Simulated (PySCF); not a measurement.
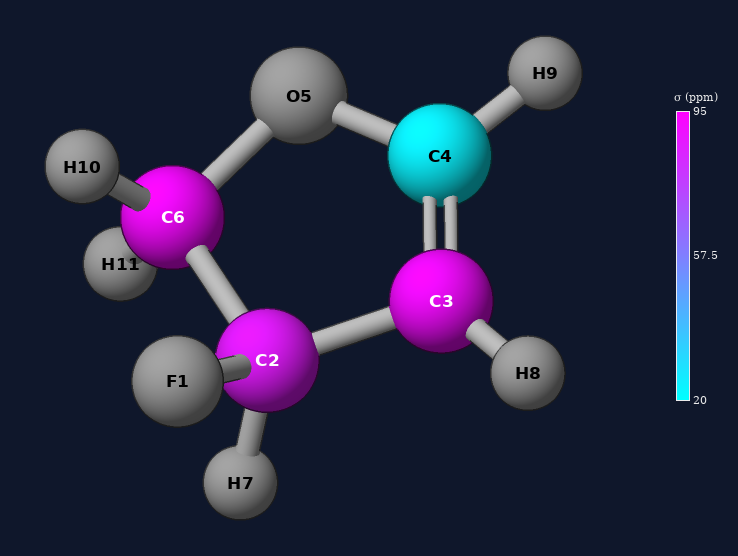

Atoms are coloured by their isotropic NMR shieldings (C only, the others grey). Geometry: a distorted geometry made from a computed GFN2-xTB structure, not a minimum. Method: GIAO PBE0/pcSseg-1 NMR shielding, non-relativistic, gas phase (PySCF 2.14.0).

Give the isotropic NMR shieldings of the C atoms atom by atom.

```json
{"atom": "C2", "σ (ppm)": "86.9"}
{"atom": "C3", "σ (ppm)": "91.2"}
{"atom": "C4", "σ (ppm)": "23.6"}
{"atom": "C6", "σ (ppm)": "91.9"}
```

Time and hardware: the PBE0/pcSseg-1 NMR shielding run behind this (11 atoms in its input) took 9.1 s (wall time) on one thread (processor not recorded).
